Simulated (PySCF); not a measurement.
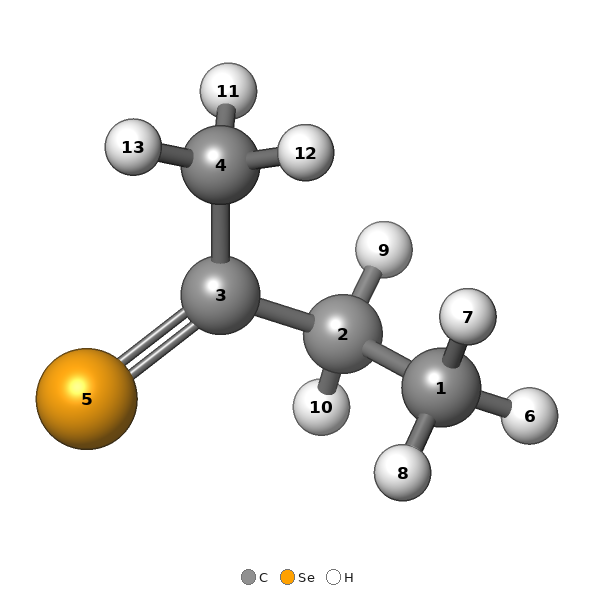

Numbered structure. Computed geometry: PBE0-D3(BJ)/def2-SVP optimisation. No frequency run is at hand to confirm it as a minimum.

Estimate the angles C2–C1–H6, C2–C1–H7, C2–C1–H8, C1–C2–C3, C1–C2–H9, C1–C2–H10, C3–C2–H9, C3–C2–H10, C2–C3–C4, C2–C3–Se5, C4–C3–Se5, C3–C4–H11, C3–C4–H12, C3–C4–H13.

| angle | degrees |
| --- | --- |
| C2–C1–H6 | 110.4 |
| C2–C1–H7 | 112.0 |
| C2–C1–H8 | 110.3 |
| C1–C2–C3 | 111.9 |
| C1–C2–H9 | 109.3 |
| C1–C2–H10 | 109.3 |
| C3–C2–H9 | 109.0 |
| C3–C2–H10 | 109.3 |
| C2–C3–C4 | 115.9 |
| C2–C3–Se5 | 121.7 |
| C4–C3–Se5 | 122.4 |
| C3–C4–H11 | 109.3 |
| C3–C4–H12 | 110.6 |
| C3–C4–H13 | 112.3 |

Time and hardware: the PBE0-D3(BJ)/def2-SVP geometry optimisation behind this (13 atoms in its input) took 23 s of wall time on one thread (processor not recorded).
